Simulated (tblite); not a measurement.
# C3H7ClF3GaS: saddle-point search

The run: saddle-point search of C3H7ClF3GaS, SMILES C[S@+](CC(F)(F)F)[GaH2-][Cl]. Method and program: GFN2-xTB saddle search (eigenvector following) and harmonic vibrations, gas phase (tblite 0.8.0).

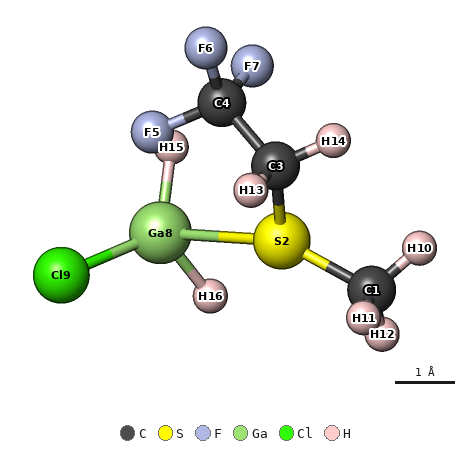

*The structure as given in the input (ball-and-stick view, seen at a tilt; atoms are numbered from 1 in the order of the input). Sticks mark near contacts.*

Bond lengths as drawn: Cl–Ga 2.07 Å, C–C 1.51 Å, C–F 1.33 to 1.35 Å, C–H 1.08 to 1.09 Å, C–S 1.82 to 1.83 Å, Ga–H 1.54 to 1.57 Å and Ga–S 2.73 Å.

**The input**
```
{"job": {"xc": "GFN2-xTB", "basis": "xTB", "kind": "saddle"}, "charge": 0, "multiplicity": 1}
C     -1.082336    -1.896745    -1.201128
S     -0.597526    -0.324281    -0.424211
C      0.819700    -0.888163     0.590175
C      1.633024     0.346177     0.904777
F      0.880974     1.316866     1.465375
F      2.630086     0.093237     1.758060
F      2.178939     0.882063    -0.188969
Ga    -1.081595     2.348471    -0.163863
Cl    -1.938533     2.647734     1.701922
H     -0.242808    -2.295574    -1.760850
H     -1.423240    -2.591695    -0.441012
H     -1.896399    -1.650484    -1.874396
H      0.473228    -1.342923     1.519718
H      1.436025    -1.581620     0.016760
H      0.307481     2.875647    -0.580962
H     -2.097020     2.061289    -1.321398
```

The first line tells a small driver script what to run in tblite; the rest is the geometry in Å.

Run on 1 CPU thread, shared host.

Command:
```bash
OMP_NUM_THREADS=1 python <driver script> task.json out
```

**Log**
```
step      E/eV     max force
  0    -904.86352   0.0297
  1    -904.86788   0.0948
  2    -904.86596   0.0241
  3    -904.86767   0.0466
  4    -904.86903   0.0482
  5    -904.87064   0.0310
  6    -904.87335   0.0199
  7    -904.87799   0.0444
  8    -904.87507   0.0139
  9    -904.87800   0.0192
 10    -904.88176   0.0236
 11    -904.88666   0.0269
 12    -904.89272   0.0335
 13    -904.90039   0.0438
 14    -904.90491   0.1042
 15    -904.90190   0.0405
 16    -904.90421   0.0412
 17    -904.90705   0.0406
 18    -904.90979   0.0408
 19    -904.91414   0.0492
 20    -904.91867   0.0556
 21    -904.92343   0.0479
 22    -904.93440   0.0754
 23    -904.94599   0.0988
 24    -904.95638   0.1141
 25    -904.96860   0.0789
 26    -904.98767   0.0748
 27    -905.00757   0.1075
 28    -905.02191   0.1328
 29    -905.03774   0.1123
 30    -905.05371   0.1017
 31    -905.07246   0.0828
 32    -905.09037   0.0984
 33    -905.11232   0.1178
 34    -905.13220   0.1142
 35    -905.14804   0.1323
 36    -905.16232   0.1114
 37    -905.17206   0.1395
 38    -905.17806   0.1317
 39    -905.18151   0.1309
 40    -905.17897   0.3917
 41    -905.18344   0.0488
 42    -905.18460   0.0514
 43    -905.18515   0.0423
 44    -905.18555   0.0251
 45    -905.18570   0.0179
 46    -905.18576   0.0050
 47    -905.18577   0.0017
lowest wavenumbers (cm-1): -40.6 26.1 84.7 101.3 108.5 120.8
```

**Trajectory as extended XYZ (Å, eV, eV/Å), 12 frames, from step=0 to step=47**
```
16
Properties=species:S:1:pos:R:3:forces:R:3 step=0 energy=-904.86352
C    -1.0823   -1.8967   -1.2011   -0.0150  -0.0200   0.0030
S    -0.5975   -0.3243   -0.4242    0.0070  -0.0120  -0.0190
C     0.8197   -0.8882    0.5902   -0.0030   0.0230   0.0020
C     1.6330    0.3462    0.9048    0.0080   0.0140  -0.0040
F     0.8810    1.3169    1.4654    0.0010  -0.0100   0.0280
F     2.6301    0.0932    1.7581   -0.0050  -0.0080   0.0030
F     2.1789    0.8821   -0.1890    0.0050   0.0160  -0.0070
Ga   -1.0816    2.3485   -0.1639    0.0060  -0.0210   0.0180
Cl   -1.9385    2.6477    1.7019    0.0000   0.0030   0.0010
H    -0.2428   -2.2956   -1.7608    0.0000  -0.0060  -0.0060
H    -1.4232   -2.5917   -0.4410    0.0110  -0.0100   0.0070
H    -1.8964   -1.6505   -1.8744   -0.0110   0.0030  -0.0020
H     0.4732   -1.3429    1.5197    0.0040   0.0040  -0.0220
H     1.4360   -1.5816    0.0168   -0.0250   0.0020   0.0150
H     0.3075    2.8756   -0.5810    0.0050   0.0200  -0.0120
H    -2.0970    2.0613   -1.3214    0.0120   0.0010  -0.0050
16
Properties=species:S:1:pos:R:3:forces:R:3 step=4 energy=-904.86903
C    -1.0879   -1.9364   -1.1905    0.0100   0.0260   0.0170
S    -0.6245   -0.3458   -0.4334   -0.0020  -0.0050  -0.0030
C     0.8033   -0.8832    0.5775    0.0000   0.0010  -0.0020
C     1.6031    0.3575    0.8976    0.0120   0.0120   0.0040
F     0.8545    1.2956    1.5155    0.0180  -0.0120  -0.0080
F     2.6354    0.0969    1.7066   -0.0220   0.0110  -0.0210
F     2.0987    0.9385   -0.1989   -0.0110  -0.0070   0.0220
Ga   -1.0215    2.3710   -0.1597    0.0070   0.0080   0.0050
Cl   -1.9551    2.6250    1.6789    0.0040  -0.0050  -0.0160
H    -0.2661   -2.3033   -1.7944    0.0380  -0.0130  -0.0250
H    -1.3590   -2.6430   -0.4151   -0.0100  -0.0280   0.0380
H    -1.9449   -1.7220   -1.8176   -0.0400   0.0120  -0.0240
H     0.4649   -1.3449    1.5061   -0.0010  -0.0010   0.0020
H     1.4262   -1.5695    0.0035    0.0010  -0.0020  -0.0020
H     0.3618    2.9634   -0.5139   -0.0140   0.0020   0.0090
H    -1.9890    2.1005   -1.3622    0.0120   0.0020   0.0030
16
Properties=species:S:1:pos:R:3:forces:R:3 step=8 energy=-904.87507
C    -1.1045   -1.9701   -1.1686   -0.0010  -0.0030   0.0020
S    -0.6228   -0.3619   -0.4636   -0.0010  -0.0040  -0.0030
C     0.8010   -0.8839    0.5595    0.0000   0.0000  -0.0020
C     1.5845    0.3666    0.8792    0.0000   0.0030  -0.0010
F     0.8388    1.2776    1.5390    0.0020  -0.0030   0.0000
F     2.6482    0.1149    1.6476   -0.0030   0.0030  -0.0090
F     2.0291    0.9806   -0.2221   -0.0080   0.0020   0.0020
Ga   -0.9690    2.3976   -0.1503    0.0060   0.0050   0.0040
Cl   -2.0083    2.5462    1.6437   -0.0010  -0.0060  -0.0080
H    -0.2947   -2.3540   -1.7808   -0.0030  -0.0040   0.0040
H    -1.3610   -2.6569   -0.3689   -0.0010   0.0000   0.0020
H    -1.9752   -1.7689   -1.7836   -0.0010  -0.0040   0.0020
H     0.4616   -1.3462    1.4877    0.0000   0.0000  -0.0020
H     1.4352   -1.5656   -0.0081    0.0000   0.0010   0.0000
H     0.3921    3.0873   -0.3956   -0.0030   0.0080   0.0110
H    -1.8549    2.1366   -1.4151    0.0130   0.0030  -0.0010
16
Properties=species:S:1:pos:R:3:forces:R:3 step=12 energy=-904.89272
C    -1.1248   -2.0181   -1.1420    0.0010  -0.0070   0.0090
S    -0.6043   -0.3830   -0.5346    0.0000  -0.0190  -0.0130
C     0.7969   -0.8809    0.5295    0.0010   0.0020  -0.0070
C     1.5585    0.3816    0.8510   -0.0010   0.0080  -0.0030
F     0.8202    1.2539    1.5693    0.0050  -0.0110  -0.0010
F     2.6635    0.1422    1.5617   -0.0070   0.0090  -0.0190
F     1.9316    1.0423   -0.2528   -0.0200   0.0050   0.0080
Ga   -0.8999    2.4316   -0.1252    0.0140   0.0110   0.0090
Cl   -2.0599    2.4490    1.6028    0.0000  -0.0130  -0.0190
H    -0.3260   -2.4506   -1.7366   -0.0110  -0.0110   0.0130
H    -1.3906   -2.6560   -0.3056   -0.0010   0.0080   0.0010
H    -1.9942   -1.8325   -1.7638   -0.0030  -0.0100   0.0050
H     0.4412   -1.3355    1.4555   -0.0020   0.0010  -0.0070
H     1.4514   -1.5630   -0.0147    0.0010   0.0030  -0.0010
H     0.4144    3.2414   -0.2348   -0.0100   0.0160   0.0260
H    -1.6782    2.1776   -1.4597    0.0330   0.0060   0.0000
16
Properties=species:S:1:pos:R:3:forces:R:3 step=17 energy=-904.90705
C    -1.1361   -2.0335   -1.1273    0.0020  -0.0070   0.0100
S    -0.5633   -0.3852   -0.6102    0.0090  -0.0250  -0.0180
C     0.8011   -0.8748    0.5045    0.0000   0.0010  -0.0090
C     1.5525    0.3899    0.8397   -0.0050   0.0040  -0.0050
F     0.8144    1.2413    1.5823   -0.0030  -0.0070   0.0060
F     2.6686    0.1513    1.5324    0.0010   0.0070  -0.0160
F     1.9038    1.0761   -0.2564   -0.0190   0.0140  -0.0010
Ga   -0.8774    2.4362   -0.1112    0.0130   0.0040   0.0050
Cl   -2.0815    2.3887    1.5858   -0.0090  -0.0210  -0.0120
H    -0.3525   -2.5162   -1.7038   -0.0190  -0.0140   0.0210
H    -1.4136   -2.6226   -0.2594   -0.0030   0.0160   0.0040
H    -2.0037   -1.8558   -1.7537   -0.0040  -0.0100   0.0060
H     0.4147   -1.3206    1.4229   -0.0020   0.0030  -0.0160
H     1.4720   -1.5631   -0.0115    0.0030   0.0040  -0.0010
H     0.4108    3.2917   -0.1614   -0.0010   0.0250   0.0320
H    -1.6098    2.1968   -1.4728    0.0370   0.0060  -0.0070
16
Properties=species:S:1:pos:R:3:forces:R:3 step=21 energy=-904.92343
C    -1.1512   -2.0154   -1.1065    0.0060   0.0010   0.0140
S    -0.4610   -0.3712   -0.7361    0.0170  -0.0340  -0.0220
C     0.8285   -0.8655    0.4624    0.0050   0.0030  -0.0090
C     1.5669    0.3945    0.8420    0.0000   0.0030  -0.0030
F     0.8071    1.2248    1.5863    0.0000  -0.0080   0.0050
F     2.6672    0.1450    1.5556    0.0030   0.0050  -0.0130
F     1.9406    1.1057   -0.2299   -0.0110   0.0130   0.0030
Ga   -0.8933    2.4033   -0.1103    0.0080  -0.0070  -0.0010
Cl   -2.1039    2.3057    1.5808   -0.0140  -0.0390  -0.0160
H    -0.4033   -2.5933   -1.6426   -0.0340  -0.0070   0.0330
H    -1.4569   -2.5130   -0.1918   -0.0050   0.0370   0.0000
H    -2.0112   -1.8390   -1.7436   -0.0040   0.0020   0.0070
H     0.3811   -1.3051    1.3559   -0.0010   0.0070  -0.0220
H     1.5243   -1.5617   -0.0086    0.0080   0.0040   0.0020
H     0.3878    3.2712   -0.1319   -0.0060   0.0150   0.0310
H    -1.6227    2.2138   -1.4816    0.0290   0.0060  -0.0110
16
Properties=species:S:1:pos:R:3:forces:R:3 step=25 energy=-904.96860
C    -1.1892   -1.9687   -1.0617    0.0170  -0.0070   0.0180
S    -0.3360   -0.3715   -0.8654   -0.0070  -0.0340  -0.0370
C     0.8775   -0.8579    0.4110    0.0180   0.0220   0.0020
C     1.5877    0.4047    0.8368    0.0000   0.0080  -0.0050
F     0.8067    1.1927    1.6034    0.0130  -0.0170  -0.0070
F     2.6895    0.1551    1.5474    0.0040   0.0050  -0.0110
F     1.9514    1.1588   -0.2103   -0.0140   0.0020   0.0130
Ga   -0.8960    2.3342   -0.1222    0.0090  -0.0080   0.0020
Cl   -2.1546    2.0991    1.5238   -0.0110  -0.0570  -0.0290
H    -0.4859   -2.6805   -1.4881   -0.0630   0.0180   0.0440
H    -1.5785   -2.3182   -0.1097    0.0110   0.0630  -0.0270
H    -2.0023   -1.7895   -1.7575    0.0010   0.0070   0.0180
H     0.3734   -1.2966    1.2732   -0.0040  -0.0010   0.0020
H     1.6020   -1.5546   -0.0129    0.0230  -0.0060   0.0010
H     0.3413    3.2627   -0.0453   -0.0220  -0.0010   0.0300
H    -1.5870    2.2302   -1.5224    0.0250   0.0030  -0.0140
16
Properties=species:S:1:pos:R:3:forces:R:3 step=29 energy=-905.03774
C    -1.2387   -1.8882   -1.0084    0.0170  -0.0120   0.0330
S    -0.2092   -0.3870   -0.9760    0.0170  -0.0830   0.0080
C     0.9307   -0.8523    0.3779    0.0040  -0.0130  -0.0060
C     1.6122    0.4180    0.8288    0.0150   0.0060   0.0060
F     0.8230    1.1589    1.6298    0.0140  -0.0080  -0.0030
F     2.7345    0.1814    1.5112   -0.0110   0.0150  -0.0220
F     1.9340    1.2130   -0.2046   -0.0060   0.0030   0.0150
Ga   -0.8809    2.2313   -0.1565   -0.0010  -0.0030   0.0260
Cl   -2.2179    1.7690    1.3874    0.0240  -0.0510  -0.0680
H    -0.6235   -2.7152   -1.3590   -0.0810   0.0560   0.0540
H    -1.6566   -2.0925   -0.0256    0.0260   0.0710  -0.0600
H    -2.0345   -1.6897   -1.7192    0.0050   0.0040   0.0150
H     0.3743   -1.2787    1.2153    0.0170   0.0140  -0.0370
H     1.6806   -1.5560    0.0094   -0.0160   0.0230   0.0120
H     0.2607    3.2525    0.0894   -0.0480  -0.0220   0.0270
H    -1.4886    2.2356   -1.5999    0.0230   0.0000   0.0010
16
Properties=species:S:1:pos:R:3:forces:R:3 step=34 energy=-905.13220
C    -1.3044   -1.8184   -0.9353    0.0460   0.0000   0.0290
S    -0.0897   -0.4728   -1.0912   -0.0530  -0.1010  -0.0050
C     0.9841   -0.8537    0.3402    0.0190   0.0150   0.0030
C     1.6125    0.4459    0.7946   -0.0040   0.0020  -0.0040
F     0.8346    1.1070    1.6717    0.0200  -0.0250  -0.0200
F     2.7920    0.2659    1.3890   -0.0110   0.0090  -0.0080
F     1.8146    1.3046   -0.2264   -0.0170  -0.0100   0.0150
Ga   -0.8104    2.1430   -0.1738   -0.0070   0.0010   0.0120
Cl   -2.2579    1.3628    1.1343    0.0290  -0.0230  -0.0550
H    -0.8154   -2.7593   -1.1815   -0.0580   0.0720   0.0620
H    -1.7298   -1.8330    0.0652    0.0300   0.0480  -0.0520
H    -2.0817   -1.6033   -1.6618    0.0120   0.0140  -0.0020
H     0.3855   -1.2645    1.1551    0.0200   0.0030  -0.0160
H     1.7689   -1.5533    0.0450   -0.0070   0.0190   0.0020
H     0.0997    3.2845    0.3596   -0.0520  -0.0280   0.0160
H    -1.2026    2.2445   -1.6847    0.0340   0.0040   0.0250
16
Properties=species:S:1:pos:R:3:forces:R:3 step=38 energy=-905.17806
C    -1.3487   -1.6377   -0.8635    0.0250  -0.0380   0.0590
S     0.0389   -0.5022   -1.1488   -0.0500  -0.0570   0.0110
C     1.0978   -0.8787    0.2961    0.0160   0.0040   0.0280
C     1.6467    0.4318    0.8220    0.0010  -0.0030   0.0160
F     0.7899    1.0316    1.6692    0.0270  -0.0250  -0.0360
F     2.7967    0.2805    1.4809   -0.0400   0.0010  -0.0180
F     1.8727    1.3234   -0.1628   -0.0130  -0.0090   0.0300
Ga   -0.8584    1.9714   -0.2573    0.0020   0.0040  -0.0140
Cl   -2.3082    1.0983    0.9923   -0.0130   0.0040   0.0080
H    -1.0034   -2.6599   -1.0115   -0.0520   0.1050   0.0320
H    -1.7672   -1.4837    0.1317    0.0580   0.0070  -0.1180
H    -2.0924   -1.3786   -1.6129    0.0170  -0.0240   0.0120
H     0.5056   -1.3573    1.0777    0.0270   0.0090  -0.0300
H     1.9266   -1.5206   -0.0096   -0.0130   0.0230   0.0020
H    -0.0385    3.1312    0.3555    0.0030   0.0050   0.0080
H    -1.2580    2.1505   -1.7587    0.0040  -0.0050   0.0100
16
Properties=species:S:1:pos:R:3:forces:R:3 step=42 energy=-905.18460
C    -1.3501   -1.5624   -0.8231   -0.0010  -0.0050   0.0060
S     0.0618   -0.4755   -1.1551    0.0000  -0.0070   0.0030
C     1.1656   -0.8955    0.2454    0.0130  -0.0060   0.0190
C     1.6477    0.4001    0.8626    0.0130   0.0010   0.0110
F     0.7090    0.9630    1.6461    0.0280  -0.0120  -0.0280
F     2.7335    0.2331    1.6213   -0.0430   0.0030  -0.0280
F     1.9531    1.3182   -0.0703   -0.0090  -0.0190   0.0340
Ga   -0.9138    1.9275   -0.3037   -0.0020   0.0070   0.0030
Cl   -2.3622    1.1465    1.0083    0.0040   0.0030  -0.0030
H    -1.0281   -2.5960   -0.9077   -0.0050   0.0120   0.0030
H    -1.7752   -1.3408    0.1534    0.0050  -0.0020  -0.0120
H    -2.0802   -1.3345   -1.5960    0.0020  -0.0020   0.0060
H     0.6216   -1.4725    0.9938    0.0190   0.0160  -0.0250
H     2.0264   -1.4554   -0.1265   -0.0230   0.0200   0.0110
H    -0.0123    3.0602    0.2365   -0.0050  -0.0080  -0.0050
H    -1.3967    2.0841   -1.7849    0.0040  -0.0010   0.0050
16
Properties=species:S:1:pos:R:3:forces:R:3 step=47 energy=-905.18577
C    -1.3508   -1.5274   -0.7729    0.0000   0.0000   0.0000
S     0.0669   -0.4664   -1.1597    0.0000   0.0000   0.0000
C     1.2162   -0.9031    0.1983    0.0000   0.0000   0.0010
C     1.6335    0.3754    0.8909    0.0000   0.0000   0.0000
F     0.6325    0.9015    1.6208    0.0010   0.0000  -0.0010
F     2.6615    0.1925    1.7218   -0.0010   0.0000  -0.0010
F     1.9936    1.3234    0.0136    0.0000   0.0000   0.0010
Ga   -0.9427    1.9174   -0.3450    0.0000   0.0000   0.0000
Cl   -2.4176    1.2026    0.9710    0.0000   0.0000   0.0000
H    -1.0582   -2.5657   -0.8942    0.0000   0.0000   0.0000
H    -1.7198   -1.3172    0.2283    0.0000   0.0000   0.0000
H    -2.1166   -1.2677   -1.5003    0.0000   0.0000   0.0000
H     0.7235   -1.5608    0.9126    0.0010   0.0010  -0.0010
H     2.1022   -1.3816   -0.2219   -0.0010   0.0010   0.0000
H     0.0013    3.0256    0.1657    0.0000   0.0000   0.0000
H    -1.4254    2.0514   -1.8290    0.0000   0.0000   0.0000
```

**Summary**

- outcome: converged
- total energy: −905.1858 eV
- point group: C1
- wall time: 10 s
- peak memory: 0.2 GiB

Hardware: one thread of Arm Neoverse V2. The machine was shared with other jobs.
